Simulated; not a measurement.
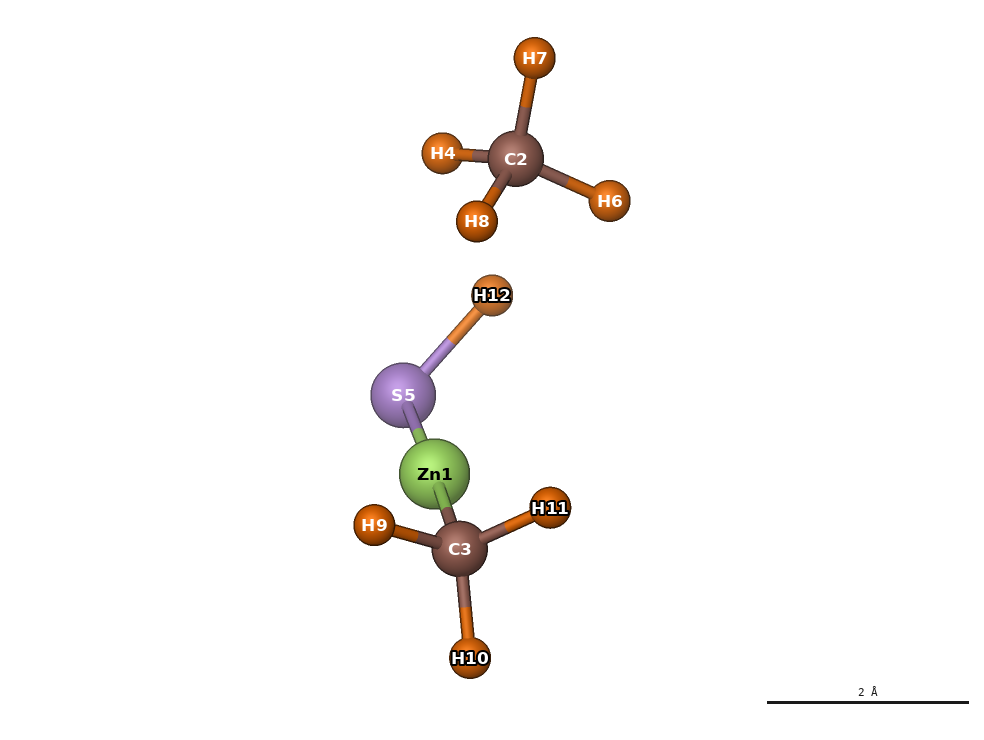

Numbered structure. Computed geometry: PBE0-D4/def2-TZVP optimisation.

Give the bond lengths.

```
  bond  length (Å)
Zn1–C3       1.935
Zn1–S5       2.179
 C2–H4       1.090
 C2–H6       1.091
 C2–H7       1.090
 C2–H8       1.090
 C3–H9       1.092
C3–H10       1.092
C3–H11       1.092
S5–H12       1.344
```

The PBE0-D4/def2-TZVP run behind this (12 atoms in its input) took 85 s on 8 threads of Arm Neoverse V2. The host was shared, so the time is rough. The program was a development build.
